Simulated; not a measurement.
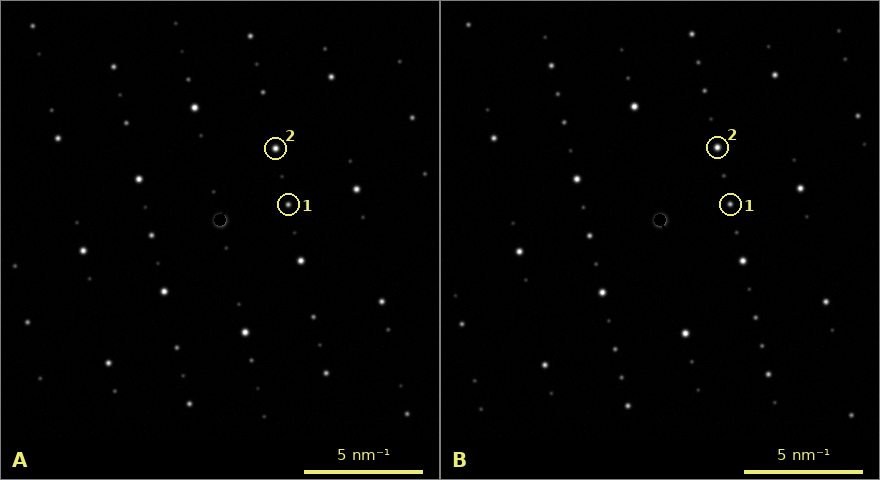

Kinematic electron diffraction patterns (200 kV, B = 0.5 Å², same scale) along [1-10] of the run's own cell, for the start and the end of one relaxation of Na5RuSO2 with DFT, PAW plane waves, pbe. k mesh 7×7×4. The start is a generated model structure, and the relaxation ends in the nearest stationary point of its symmetry, not necessarily the ground state. Spot 1 is -1 -1 0 and spot 2 is -1 -1 -2 in both.

Start structure:

```
CELL_PARAMETERS angstrom
4.59828 0.00000 0.00000
0.00000 4.59828 0.00000
0.00000 0.00000 8.05652
ATOMIC_POSITIONS crystal
Na 0.00000 0.00000 0.50000
S 0.50000 0.50000 0.50000
Na 0.00000 0.50000 0.25580
Na 0.50000 0.00000 0.25580
Na 0.00000 0.50000 0.74420
Na 0.50000 0.00000 0.74420
Ru 0.00000 0.00000 0.00000
O 0.00000 0.00000 0.21870
O 0.00000 0.00000 0.78130
```

Q: Which pattern belongs to the start structure, and which to the relaxed one?

A: B is the start: its cell gives d(1) = 3.251 Å, d(2) = 2.530 Å and an angle of 38.9°. A is the relaxed structure, with d(1) = 3.343 Å (+2.8 %), d(2) = 2.582 Å (+2.1 %) and 39.4°.

Q: Summarise the relaxation behind the change.

A: The volume changed by +6.7 % to 20.19 Å³ an atom; with the mean shift removed, the atoms moved by up to 0.09 Å relative to the cell; the space group stayed P4/mmm (No. 123); the free energy fell by 40 meV an atom. Relaxed cell: a = 4.727 Å, b = 4.727 Å, c = 8.132 Å, α = 90.00°, β = 90.00°, γ = 90.00°.

Run time: the run behind this (9 atoms in its input) needed 80 s of wall time on 2 threads (processor not recorded). Command: `dft run input.yaml --threads 2 --pin off --max-ram 3584MiB --backend cpu --events-out ev --progress --plain --runs-dir out`. The program was a development build.
